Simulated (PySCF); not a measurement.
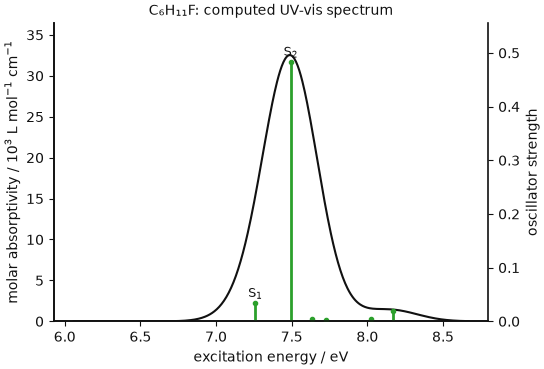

Computed absorption of C₆H₁₁F, SMILES C=CCC[C@@H](C)F. Vertical TDDFT excitations, PBE0/def2-SVPD in PySCF, at a GFN2-xTB geometry (no frequency check), gas phase. Only the first 6 singlet excitations are included; each is broadened by a Gaussian of 1/e half-width 0.25 eV. Sticks give oscillator strengths (right axis).

**Where is the lowest singlet, and is it bright?**

S1 lies at 7.26 eV (171 nm) with f = 0.034, mainly HOMO → LUMO+1 (67 %); it is weak.

**Does any vertical transition fall in the visible?**

No singlet lies below 3.1 eV (beyond 400 nm), so at this level no vertical transition falls in the visible.

**List the transitions behind the spectrum.**

| state | E (eV) | λ (nm) | f | main character |
| --- | --- | --- | --- | --- |
| S1 | 7.26 | 171 | 0.034 | HOMO → LUMO+1 (67 %) |
| S2 | 7.49 | 165 | 0.483 | HOMO → LUMO (93 %) |
| S3 | 7.63 | 162 | 0.005 | HOMO → LUMO+3 (80 %) |
| S4 | 7.72 | 161 | 0.003 | HOMO → LUMO+2 (64 %) |
| S5 | 8.02 | 155 | 0.005 | HOMO−1 → LUMO (63 %) |
| S6 | 8.17 | 152 | 0.018 | HOMO → LUMO+4 (87 %) |

Caveats: states above the negative HOMO energy depend on the basis; the tight-binding geometry is rougher than a DFT one and adds to the error; one conformer of a flexible molecule; core orbitals are frozen in the response.

Time and hardware: the TDDFT PBE0/def2-SVPD run behind this (18 atoms in its input) needed 37 s of wall time on one thread of Arm Neoverse V1, with a peak memory of 0.88 GiB. The host was shared, so the time is rough.
